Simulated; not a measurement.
```sh
dft run in.yaml --threads 2 --pin off --events-out ev --progress --plain --max-ram 4352MiB
```

```yaml
crystal:
  periodic: [false, false, false]
  atoms:
    - {symbol: O, position_ang: [-1.317913, 0.908995, 0.361276]}
    - {symbol: B, position_ang: [-0.076888, 0.500795, 0.695371]}
    - {symbol: Si, position_ang: [0.788517, -1.005763, -0.349079]}
    - {symbol: F, position_ang: [-0.296155, -1.441708, -1.470089]}
    - {symbol: H, position_ang: [-1.701847, 0.426273, -0.378784]}
    - {symbol: H, position_ang: [0.439316, 1.075573, 1.612800]}
    - {symbol: H, position_ang: [2.032041, -0.606230, -1.062051]}
    - {symbol: H, position_ang: [1.091457, -2.209567, 0.471537]}
basis:
  gaussian: {orbitals: def2-TZVPP}
hamiltonian: {xc: pbe, dispersion: d4}
```

Describe the molecule in this file.

The molecule is BFH4OSi. The point group is Cs. Coordination: 1 O bent; 1 B trigonal planar; 1 Si tetrahedral.

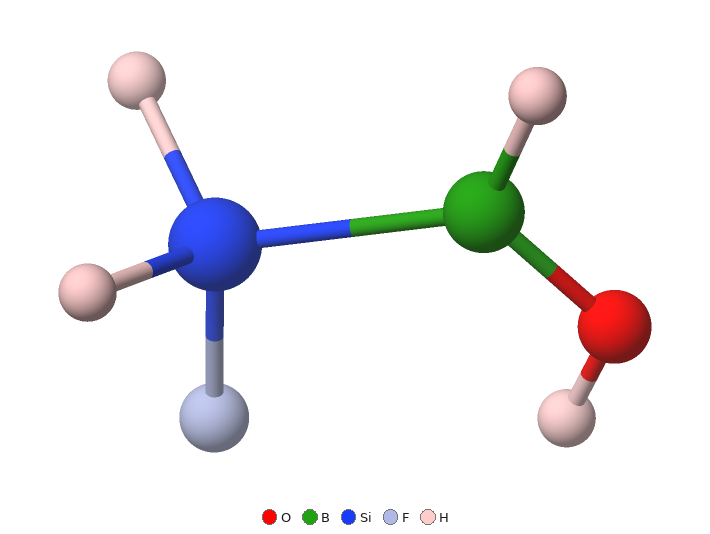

Timing: the PBE-D4/def2-TZVPP run behind this (8 atoms in its input) needed 2.1 s on 2 threads of Arm Neoverse V1. The host was shared, so the time is rough. The program was a development build.
